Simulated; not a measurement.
# Sc on the B site in BN: how the atoms around it move

Sc on the B site in BN, a crystal with space group P6₃mc: charge state −1, in a supercell of 128 atoms whose total spin moment was set to 1 μB. The atoms were relaxed with r²SCAN.

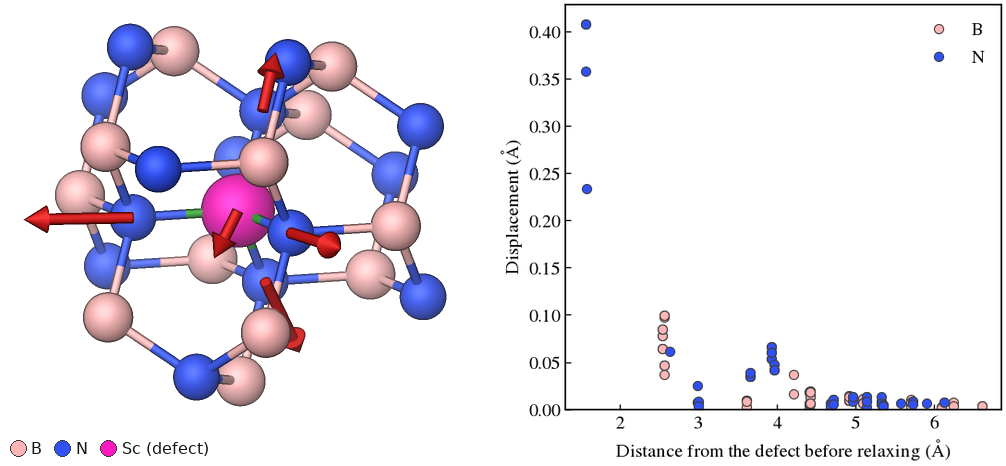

Left: the surroundings of the defect before relaxing, with arrows 4 times as long as the displacements. Right: how far each other atom moves.

The nearest neighbours of the Sc atom are four N. Their distance from it grows from 1.56 to 1.92 Å on average. They don't all do so alike: afterwards they lie between 1.88 and 1.99 Å away. Sc itself leaves the site's centre by 0.20 Å. The largest displacement of another atom is 0.41 Å; beyond 4.9 Å, half the shortest distance between a defect and its periodic image, no atom moves by more than 0.02 Å.

Cost of the run (relaxation of atoms, r2SCAN, spin-polarised, ScB63N64, 128 atoms, charge -1, k-mesh 1×1×1, cutoff 500 eV): 16 min of wall time on 4 threads of Arm Neoverse V1, shared host.
